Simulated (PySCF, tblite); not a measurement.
# C5H9FGaN: geometry, infrared bands and NMR shifts

Wanted: the infrared bands and NMR shifts of C5H9FGaN (`C[C@H]1C=CC[N]1[GaH][F]`), by calculation.

The runs use tblite 0.8.0 and PySCF 2.14.0, with density-fitted response routines of our own; the level of theory stands in each step. All values are computed, except where a source is named. Atoms count from 0, in the outputs and in this text.

## 1. Starting geometry

17 atoms, charge 0, multiplicity 1; geometry from: force field or distance geometry start.

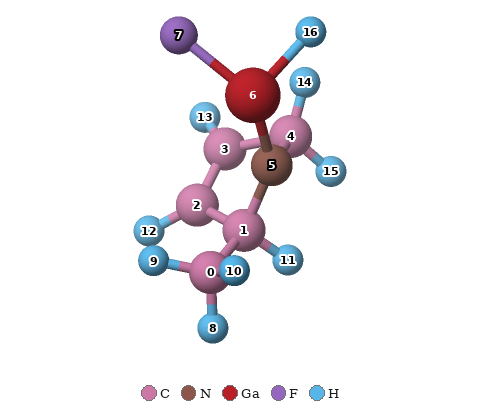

As it starts; carbon pink, nitrogen brown, gallium red, fluorine purple, hydrogen blue, atoms numbered.

## 2. Geometry optimisation with GFN2-xTB

What the job is given:

```
{"job": {"kind": "relax", "xc": "GFN2-xTB", "basis": "xTB"}, "charge": 0, "multiplicity": 1}
C     -1.881300    -0.355500     1.050500
C     -0.960000    -0.265400    -0.105600
C     -0.649300     1.113200    -0.562300
C      0.520500     1.093600    -1.193300
C      0.995600    -0.335700    -1.109700
N      0.379900    -0.743800     0.146900
Ga     1.646100    -0.702500     1.328200
F      2.520000     0.903300     1.788900
H     -2.934400    -0.405300     0.638700
H     -1.862300     0.614800     1.623600
H     -1.761000    -1.240300     1.717000
H     -1.367800    -0.888500    -0.921600
H     -1.315600     1.971300    -0.401900
H      1.050100     1.918500    -1.653600
H      2.076100    -0.408300    -1.131200
H      0.474100    -0.929200    -1.878400
H      3.062200    -1.328100     0.653800
```

Command:

```sh
OMP_NUM_THREADS=1 python probes_run.py task.json out
```

The driver reads the jobs from task.json and runs them one after another.

Log:

```text
step      E/eV     max force
  0    -656.83851    3.405
  1    -657.20779    1.867
  2    -657.41100    0.754
  3    -657.47712    0.644
  4    -657.52055    0.704
  5    -657.56128    0.705
  6    -657.61556    0.551
  7    -657.66454    0.561
  8    -657.69731    0.452
  9    -657.71977    0.292
 10    -657.73287    0.292
 11    -657.74461    0.266
 12    -657.75846    0.375
 13    -657.77701    0.477
 14    -657.79845    0.474
 15    -657.82020    0.501
 16    -657.84551    0.411
 17    -657.88228    0.559
 18    -657.93691    0.663
 19    -657.99295    0.569
 20    -658.02173    0.437
 21    -658.04447    0.401
 22    -658.06396    0.442
 23    -658.07960    0.399
 24    -658.09295    0.250
 25    -658.10388    0.217
 26    -658.11095    0.189
 27    -658.11737    0.201
 28    -658.12373    0.203
 29    -658.13072    0.185
 30    -658.13788    0.197
 31    -658.14357    0.183
 32    -658.14754    0.174
 33    -658.15053    0.156
 34    -658.15348    0.135
 35    -658.15633    0.157
 36    -658.15895    0.123
 37    -658.16102    0.091
 38    -658.16236    0.074
 39    -658.16335    0.072
 40    -658.16428    0.077
 41    -658.16512    0.058
 42    -658.16574    0.056
 43    -658.16621    0.054
 44    -658.16670    0.056
 45    -658.16726    0.057
 46    -658.16784    0.064
 47    -658.16841    0.069
 48    -658.16900    0.060
 49    -658.16959    0.050
 50    -658.17010    0.054
 51    -658.17052    0.062
 52    -658.17094    0.064
 53    -658.17148    0.060
 54    -658.17218    0.066
 55    -658.17290    0.066
 56    -658.17352    0.055
 57    -658.17409    0.059
 58    -658.17484    0.098
 59    -658.17609    0.141
 60    -658.17816    0.172
 61    -658.18092    0.159
 62    -658.18389    0.141
 63    -658.18665    0.115
 64    -658.18876    0.122
 65    -658.19112    0.135
 66    -658.19373    0.127
 67    -658.19650    0.165
 68    -658.19943    0.195
 69    -658.20370    0.170
 70    -658.21073    0.143
 71    -658.21437    0.139
 72    -658.21782    0.144
 73    -658.22044    0.168
 74    -658.21893    0.276
 75    -658.22575    0.122
 76    -658.22866    0.126
 77    -658.23970    0.134
 78    -658.24627    0.189
 79    -658.25229    0.264
 80    -658.25869    0.343
 81    -658.26624    0.270
 82    -658.27559    0.256
 83    -658.28267    0.255
 84    -658.29282    0.231
 85    -658.30408    0.237
 86    -658.31427    0.239
 87    -658.31938    0.314
 88    -658.33036    0.216
 89    -658.33509    0.155
 90    -658.33904    0.136
 91    -658.34186    0.124
 92    -658.34516    0.112
 93    -658.34823    0.104
 94    -658.35120    0.108
 95    -658.35407    0.123
 96    -658.35710    0.141
 97    -658.36042    0.116
 98    -658.36373    0.105
 99    -658.36666    0.095
100    -658.36879    0.100
101    -658.37065    0.086
102    -658.37220    0.066
103    -658.37324    0.041
104    -658.37361    0.040
105    -658.37385    0.036
106    -658.37407    0.037
107    -658.37435    0.035
108    -658.37458    0.034
109    -658.37474    0.042
110    -658.37487    0.032
111    -658.37498    0.023
112    -658.37512    0.022
113    -658.37525    0.024
114    -658.37542    0.027
115    -658.37561    0.025
116    -658.37577    0.020
117    -658.37589    0.023
118    -658.37601    0.032
119    -658.37617    0.035
120    -658.37639    0.034
121    -658.37660    0.028
122    -658.37674    0.025
123    -658.37682    0.019
124    -658.37690    0.017
125    -658.37698    0.015
126    -658.37703    0.018
127    -658.37708    0.017
128    -658.37711    0.011
129    -658.37714    0.006
```

Along the way: (not every step is listed)

```tsv
step	energy from step 0 (eV)	largest force (eV/Å)
0	0.0000	3.4052
1	-0.3693	1.8671
2	-0.5725	0.7542
3	-0.6386	0.6440
4	-0.6820	0.7037
5	-0.7228	0.7046
6	-0.7770	0.5515
7	-0.8260	0.5612
8	-0.8588	0.4517
19	-1.1544	0.5686
30	-1.2994	0.1967
41	-1.3266	0.0583
52	-1.3324	0.0640
63	-1.3481	0.1147
74	-1.3804	0.2755
85	-1.4656	0.2372
96	-1.5186	0.1406
107	-1.5358	0.0351
118	-1.5375	0.0320
124	-1.5384	0.0173
125	-1.5385	0.0151
126	-1.5385	0.0184
127	-1.5386	0.0171
128	-1.5386	0.0109
129	-1.5386	0.0062
```

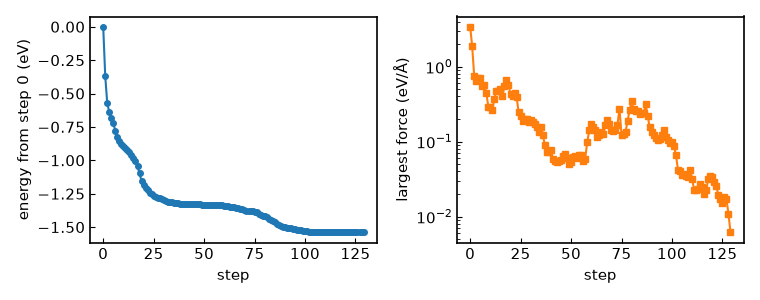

Energy and largest force along the relaxation.

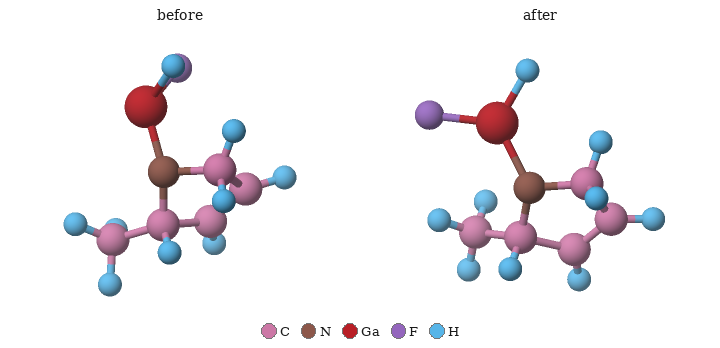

Before and after, at one scale.

Distances of close pairs at the start and the end, largest changes first:

```tsv
bond	before (Å)	after (Å)	change (Å)
Ga6–H16	1.689	1.546	-0.143
Ga6–F7	1.885	1.747	-0.138
N5–Ga6	1.732	1.869	+0.137
C0–H8	1.132	1.088	-0.044
C0–C1	1.481	1.522	+0.041
C0–H9	1.127	1.097	-0.031
C2–H12	1.098	1.075	-0.023
C0–H10	1.114	1.092	-0.023
```

The end geometry stands in the next job.

## 3. Harmonic vibrations with GFN2-xTB

What the job is given:

```
{"job": {"kind": "ir", "xc": "GFN2-xTB", "basis": "xTB"}, "charge": 0, "multiplicity": 1}
C     -1.431990     0.043732     1.295135
C     -0.944664    -0.216356    -0.122886
C     -0.878908     1.008185    -0.998707
C      0.253997     1.027968    -1.679002
C      1.073118    -0.183134    -1.343625
N      0.425768    -0.736007    -0.153096
Ga     1.541403    -0.817813     1.343939
F      1.061993    -1.439318     2.904715
H     -2.461072     0.396917     1.295658
H     -0.792468     0.798683     1.767838
H     -1.367773    -0.878046     1.876248
H     -1.617386    -0.954623    -0.592925
H     -1.681496     1.722143    -1.037228
H      0.581747     1.758206    -2.396724
H      2.135193     0.042107    -1.163009
H      1.028346    -0.910515    -2.169728
H      3.067195    -0.650099     1.163486
```

Log:

```text
mode    cm-1     km/mol
  1      46.3      2.67
  2      77.0      6.25
  3     110.3      7.61
  4     162.7     12.24
  5     197.1      3.98
  6     254.7      0.86
  7     282.7      0.73
  8     306.7     37.28
  9     358.0     23.43
 10     390.8     33.20
 11     470.5     94.92
 12     495.4     45.17
 13     533.9     39.14
 14     665.9     11.52
 15     751.8      4.12
 16     775.5      8.66
 17     857.0      0.10
 18     890.5      4.77
 19     928.8     11.44
 20     991.2      0.91
 21     996.1      0.61
 22    1033.5     19.53
 23    1061.6      3.21
 24    1092.7      6.07
 25    1118.4      8.91
 26    1151.2     34.27
 27    1154.3      0.99
 28    1232.2      8.39
 29    1253.3     22.62
 30    1280.0      8.05
 31    1298.7      4.44
 32    1383.1      7.77
 33    1457.2      3.40
 34    1463.5      1.61
 35    1465.3      7.18
 36    1671.6    370.86
 37    1684.8      1.62
 38    2805.9     53.45
 39    2813.5     79.57
 40    2852.2     55.56
 41    2917.8     50.26
 42    2984.7     10.61
 43    3026.7     24.46
 44    3121.5     14.55
 45    3137.7     43.73
```

The strongest bands and the atoms that carry them (share of the mass-weighted mode):

```tsv
cm⁻¹	km/mol	atoms
470	94.9	F7 70 %, Ga6 25 %
495	45.2	H16 65 %
1672	370.9	H16 98 %
2806	53.5	H11 88 %
2814	79.6	H15 45 %, H14 42 %
2852	55.6	H14 50 %, H15 46 %
2918	50.3	H9 93 %
3138	43.7	H12 55 %, H13 36 %
```

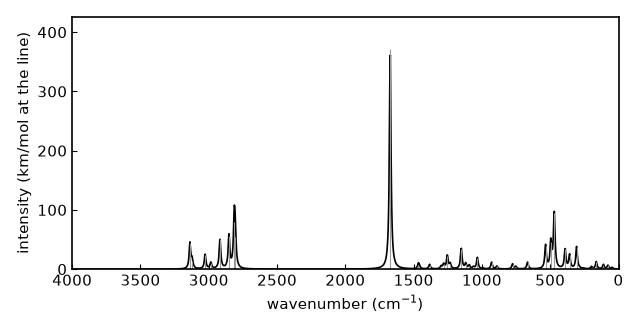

The infrared spectrum from these modes, unscaled. Lines are broadened to a width of 14 cm⁻¹ (Lorentzian).

## 4. NMR shieldings: PBE0/pcSseg-1

The job, as its differences from that of step 3:

```diff
@@ -1,2 +1,2 @@
-{"job": {"kind": "ir", "xc": "GFN2-xTB", "basis": "xTB"}, "charge": 0, "multiplicity": 1}
+{"job": {"kind": "nmr", "xc": "PBE0", "basis": "pcSseg-1"}, "charge": 0, "multiplicity": 1}
 C     -1.431990     0.043732     1.295135
```

With the program's defaults for keys left out, this is: GIAO PBE0/pcSseg-1 NMR shielding, non-relativistic, gas phase.

Log:

```text
coarse grid: 65984 points
cycle   1  E = -2274.3657511885  dE =  4.162e-01  |g| = 1.187e+00  |ddm| = 3.874e+00
cycle   2  E = -2274.0688793504  dE =  2.969e-01  |g| = 1.820e+00  |ddm| = 1.705e+00
cycle   3  E = -2274.5214585510  dE = -4.526e-01  |g| = 2.487e-01  |ddm| = 1.201e+00
cycle   4  E = -2274.5310647259  dE = -9.606e-03  |g| = 7.195e-02  |ddm| = 1.784e-01
cycle   5  E = -2274.5316945745  dE = -6.298e-04  |g| = 1.326e-02  |ddm| = 5.270e-02
cycle   6  E = -2274.5317177756  dE = -2.320e-05  |g| = 7.409e-03  |ddm| = 1.593e-02
cycle   7  E = -2274.5317294063  dE = -1.163e-05  |g| = 1.553e-03  |ddm| = 6.611e-03
cycle   8  E = -2274.5317298429  dE = -4.366e-07  |g| = 3.988e-04  |ddm| = 1.347e-03
final grid: 140280 points
cycle   9  E = -2274.5317960294  dE = -8.060e-08  |g| = 5.088e-04  |ddm| = 2.329e-03
cycle  10  E = -2274.5317959725  dE =  5.698e-08  |g| = 7.113e-04  |ddm| = 1.027e-03
cycle  11  E = -2274.5317960878  dE = -1.153e-07  |g| = 1.285e-04  |ddm| = 6.557e-04
cycle  12  E = -2274.5317960914  dE = -3.583e-09  |g| = 1.108e-05  |ddm| = 1.004e-04
cycle  13  E = -2274.5317960914  dE = -1.728e-11  |g| = 6.555e-06  |ddm| = 1.307e-05
converged SCF energy = -2274.5317960914

GIAO shielding tensors (ppm)
atom      isotropic    diamagn.    paramagn.     s11        s22        s33       span
  0 C      155.967     251.119     -95.153    128.483    157.430    181.987     53.505
  1 C      117.081     243.092    -126.011     89.459    113.829    147.955     58.496
  2 C       40.898     256.351    -215.453    -64.030     51.355    135.370    199.401
  3 C       47.198     255.851    -208.654    -58.743     56.707    143.629    202.372
  4 C      124.761     244.772    -120.011     91.780    126.625    155.879     64.098
  5 N      141.465     329.933    -188.469     54.861    146.199    223.334    168.473
  6 Ga    1440.386    2640.564   -1200.178   1280.871   1369.854   1670.432    389.561
  7 F      307.506     476.874    -169.368    192.000    353.090    377.426    185.426
  8 H       29.776      29.605       0.172     25.018     27.064     37.247     12.229
  9 H       31.090      31.769      -0.679     28.173     30.831     34.266      6.094
 10 H       29.289      30.782      -1.493     24.341     29.434     34.091      9.750
 11 H       27.257      29.848      -2.592     23.869     24.852     33.049      9.181
 12 H       25.601      31.998      -6.397     23.745     26.231     26.827      3.081
 13 H       25.452      30.973      -5.521     24.104     25.174     27.078      2.974
 14 H       27.260      30.127      -2.866     22.382     27.050     32.350      9.968
 15 H       27.336      28.371      -1.035     22.320     25.322     34.365     12.045
 16 H       26.366      28.285      -1.919     19.989     20.904     38.206     18.217
```

Run time: 76 s. Hardware: 1 thread of Arm Neoverse N1, shared host; peak memory 0.94 GiB.

Shifts follow as δ = σ(reference) − σ, with reference shieldings (ppm) from runs at the same level and on the same kind of geometry: 1H TMS 31.72, 13C TMS 186.9, 19F CFCl3 170.9, 15N NH3 267.7. The references are single molecules in the gas phase, so shifts against H2O, NH3, PH3, H3PO4 or CFCl3 are not on the usual liquid scales and can be off by tens of ppm. Atoms listed in one row are averaged.

```tsv
atoms	environment	σ (ppm)	δ (ppm)
C2	alkene CH	40.9	146.0
C3	alkene CH	47.2	139.7
C1	allylic sp3 CH bonded to N	117.1	69.8
C4	allylic sp3 CH2 bonded to N	124.8	62.2
C0	methyl carbon	156.0	31.0
H13	hydrogen on an alkene CH	25.45	6.26
H12	hydrogen on an alkene CH	25.60	6.12
H16	hydrogen on a Ga bonded to F, N	26.37	5.35
H11	hydrogen on an allylic sp3 CH bonded to N	27.26	4.46
H14	hydrogen on an allylic sp3 CH2 bonded to N	27.26	4.46
H15	hydrogen on an allylic sp3 CH2 bonded to N	27.34	4.38
H8, H9, H10	hydrogen on a methyl carbon	30.05	1.67
N5	nitrogen bonded to 2 C, Ga, in a 5-membered ring	141.5	126.3
Ga6	Ga bonded to F, N, H	1440	–
F7	fluorine bonded to Ga	307.5	-136.6
```

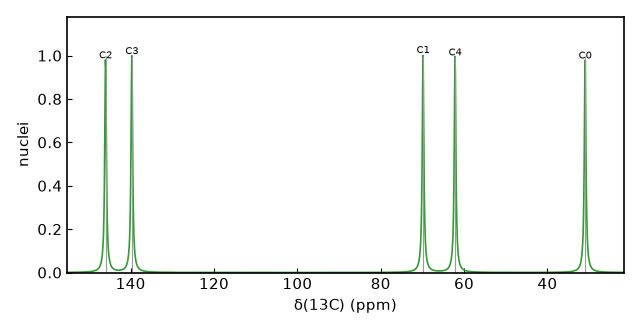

13C lines at the computed shifts, without couplings. Lines are broadened to a width of 0.46 ppm (Lorentzian).

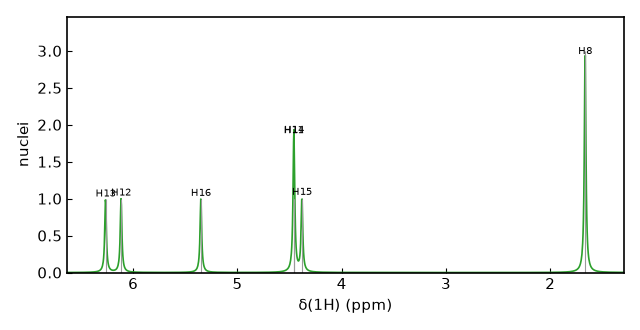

1H lines at the computed shifts, without couplings. Lines are broadened to a width of 0.02 ppm (Lorentzian).

The run also stored atomic charges by several schemes (e):

```tsv
atoms	Mulliken	IAO	Hirshfeld	ESP fit
C0	-0.27	-0.42	-0.12	-0.80
C1	0.01	0.00	0.01	0.66
C2	-0.11	-0.17	-0.06	-0.44
C3	-0.16	-0.17	-0.05	-0.14
C4	0.07	-0.15	-0.04	0.08
N5	-0.85	-0.47	-0.20	-0.71
Ga6	0.93	0.89	0.54	0.92
F7	-0.51	-0.54	-0.31	-0.45
```

IAO charges:

C0 -0.42; C1 0.00; C2 -0.17; C3 -0.17; C4 -0.15; N5 -0.47; Ga6 0.89; F7 -0.54; H8 0.15; H9 0.14; H10 0.16; H11 0.14; H12 0.15; H13 0.16; H14 0.13; H15 0.14; H16 -0.14

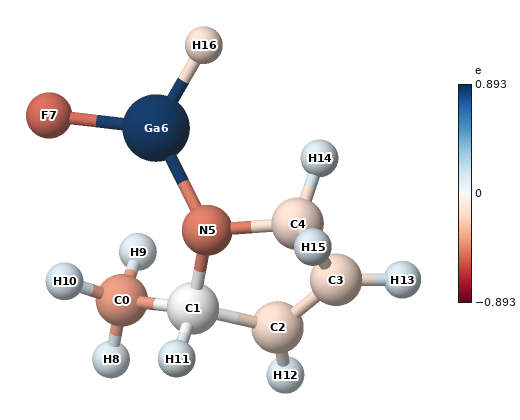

IAO charges, as colours on the atoms.

Mayer bond orders: C0–C1 1.05, C1–C2 1.00, C2–C3 1.88, C3–C4 1.03, C4–N5 0.95, N5–Ga6 0.89, Ga6–F7 0.81, N5–C1 0.93.

Ring of atoms C1, C2, C3, C4, N5: NICS(0) -3.8, NICS(1) -3.3, NICS(1)zz -4.2 ppm (means of both faces; NICS(1) differs between them: -4.5 and -2.1).

## 5. Results

| quantity | value |
| --- | --- |
| strongest single infrared mode (GFN2-xTB) | 1672 cm⁻¹, 371 km/mol |
| zero-point energy (GFN2-xTB) | 78.6 kcal/mol |
| 13C shifts against TMS (PBE0/pcSseg-1) | 146.0, 139.7, 69.8, 62.2, 31.0 ppm |
| 1H shifts against TMS (PBE0/pcSseg-1, means over atoms taken as alike) | 6.26, 6.12, 5.35, 4.46, 4.46, 4.38, 1.67 ppm |
| 15N shifts against NH3 (PBE0/pcSseg-1) | 126.3 ppm |
| 19F shifts against CFCl3 (PBE0/pcSseg-1) | -136.6 ppm |
| shieldings of Ga (PBE0/pcSseg-1) | Ga6 1440.4 ppm |

In words: Over 129 steps the energy fell by 1.539 eV; of the close pairs, Ga6–H16 changed most, 1.689 to 1.546 Å. All 45 modes are real, so the xTB geometry is a minimum. The strongest single mode, at 1672 cm⁻¹, moves mainly H16. Unscaled tight-binding wavenumbers are off by several per cent, some by more. Its intensities can rank the bands wrongly. At PBE0/pcSseg-1: Shielding is most anisotropic at Ga6 (span 390 ppm, paramagnetic term -1200 ppm). Spin-orbit coupling is left out, which matters for shieldings and couplings at and beside the heavy atoms.
